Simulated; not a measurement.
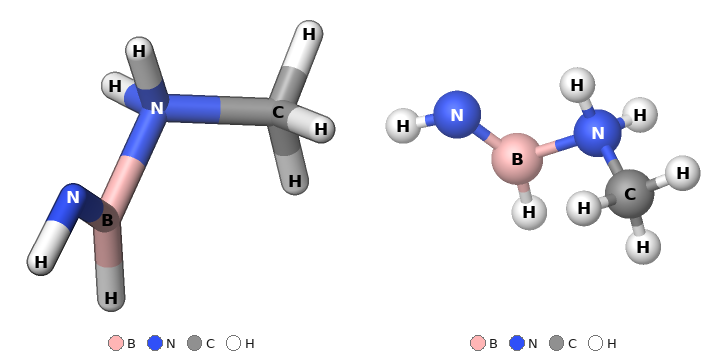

Two views of one molecule.

The geometry was computed by an optimisation with PBE0-D4/def2-TZVP.

Identify the structure.

Formula CH₇BN₂. The point group is C1. Coordination: 1 B trigonal planar; 1 N tetrahedral; 1 C tetrahedral; 1 N bent.

More results for the same structure follow; atom numbers are the same in all pictures, views and colours differ.

Thermal motion

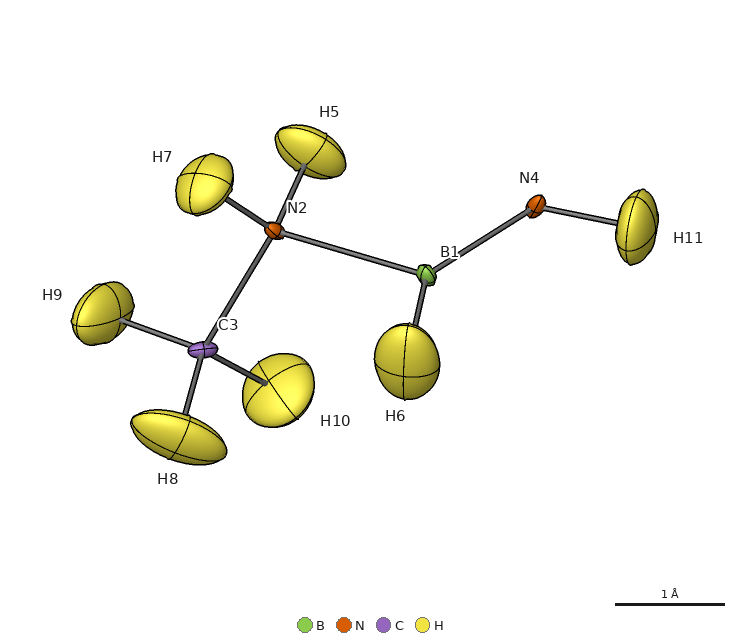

Displacement ellipsoids at the 50 % level, enlarged 1.5 times, from the internal vibrations of the free molecule (harmonic, no overall translation or rotation; no half-axis is drawn under 0.075 Å). Vibrations computed with RKS PBE0-D4/def2-TZVP. Temperature: 0 K (zero-point motion alone).

**Which atom has the largest mean-square displacement?**

H6, with U_eq = 0.0211 Å².

**Does H8 move more along its bond or across it?**

Across it: the root-mean-square amplitude is 0.078 Å along the bond and up to 0.201 Å across, since bending and torsion are softer than stretching.

Give the displacement parameters, one line for each set of equivalent atoms.

| atom | U_eq (Å²) | rms amplitudes (Å) |
| --- | --- | --- |
| B1 | 0.0021 | 0.033, 0.043, 0.057 |
| N2 | 0.0016 | 0.031, 0.035, 0.051 |
| C3 | 0.0018 | 0.025, 0.033, 0.060 |
| N4 | 0.0019 | 0.023, 0.035, 0.064 |
| H5 | 0.0149 | 0.075, 0.123, 0.154 |
| H6 | 0.0211 | 0.086, 0.130, 0.197 |
| H7 | 0.0136 | 0.080, 0.124, 0.138 |
| H8 | 0.0206 | 0.077, 0.125, 0.201 |
| H9 | 0.0191 | 0.084, 0.122, 0.188 |
| H10 | 0.0207 | 0.079, 0.157, 0.176 |
| H11 | 0.0174 | 0.077, 0.143, 0.161 |

Electronic properties

Properties computed with RKS PBE0-D4/def2-TZVP.

**Give the dispersion correction at this level.**

−13.0 kJ/mol.

**What is the dipole moment?**

5.33 D.

Vibrations

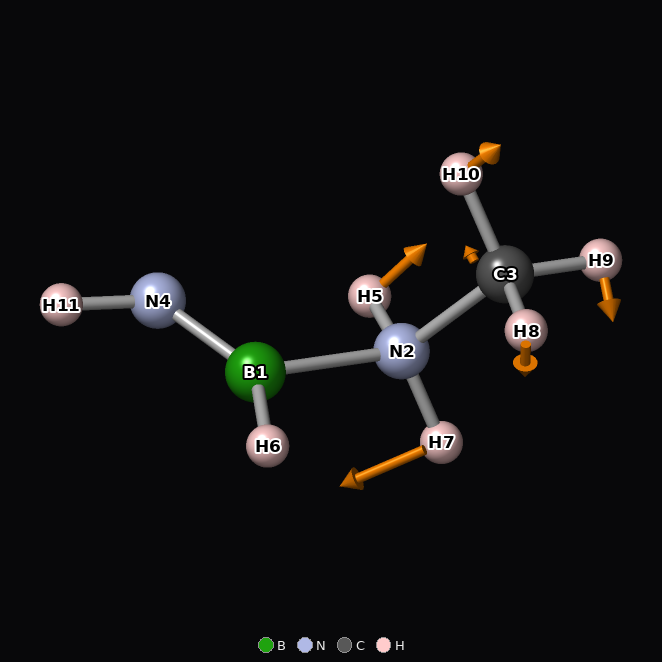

The arrows show one normal mode. Harmonic vibrations computed with RKS PBE0-D4/def2-TZVP at a stationary point of the same level.

**Describe the motion.**

Mostly angle bending.

**Estimate its harmonic wavenumber.**

1341 cm⁻¹; it is mode 15 of 27 counted from the lowest.

Wall-clock times with 11 atoms in the input: PBE0-D4/def2-TZVP, 28 s; PBE0-D4/def2-TZVP vibrational analysis, 77 s. They ran on 4 threads of Arm Neoverse V1. Launch command: `dft run in.yaml --threads 4 --pin off --events-out ev --progress --plain --max-ram 9574MiB`. Each time covers all that its run computed. The hosts were shared with other jobs. The program was a development build.
